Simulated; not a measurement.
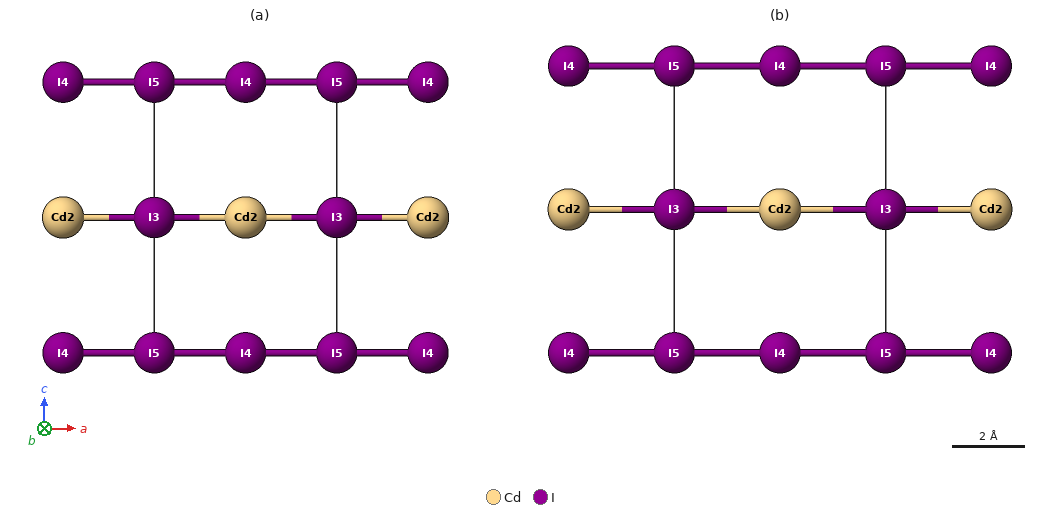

The structure of a crystal of Cd₂I₃ (a generated structure, set up in Pmmm) (coarse preliminary run) before (left) and after (right) a relaxation, at one scale.

The picture is a ball-and-stick view of the cell of the calculation, seen along the b axis.

These are results of DFT PBE, scalar-relativistic, plane waves, PAW, not measurements. Set-up: plane-wave cutoff 420 eV; k-point mesh 4 × 4 × 2; occupations gaussian; smearing width 0.1 eV; no spin polarisation; cell and atoms relaxed; force threshold 0.04 eV/Å; at most 70 steps.

What changed between the two?

Answer. Over 4 accepted moves (5 points after the start) the energy falls by 492 meV per atom. All forces vanish by symmetry, so only the cell relaxes. The pressure goes from 8.54 to 0.09 GPa. The SCF was repeated once at an unchanged geometry on a basis and grid sized afresh for the cell, which shifted the energy by 3.5 meV per atom at most. The atoms keep their places relative to the cell (all moves are under 0.005 Å). The drawn cell changes as follows: a 5.127 → 5.937 Å (+15.8 %), b 6.308 → 5.729 Å (−9.2 %), c 7.604 → 8.057 Å (+6.0 %); the volume changes by +11.4 %. Some distances before and after: I–I 2.564 → 2.969 Å, Cd–I 2.564 → 2.969 Å, Cd–Cd 3.154 → 2.864 Å. The space group stays Pmmm (No. 47).

Limits of the set-up: the k-point mesh may be coarse for a cell with partly filled bands; an odd number of electrons was run without spin polarisation, which fails if the electron would localise.

Cost: the PBE cell relaxation behind this (5 atoms in its input) needed 45 s of wall time on one thread of AMD EPYC 9R14 (Zen 4), with a peak memory of 0.64 GiB. Command: `dft run input.yaml --threads 1 --pin off --max-ram 2560MiB --backend cpu --events-out ev --progress --plain --runs-dir out`. The host was shared, and the program was a development build.
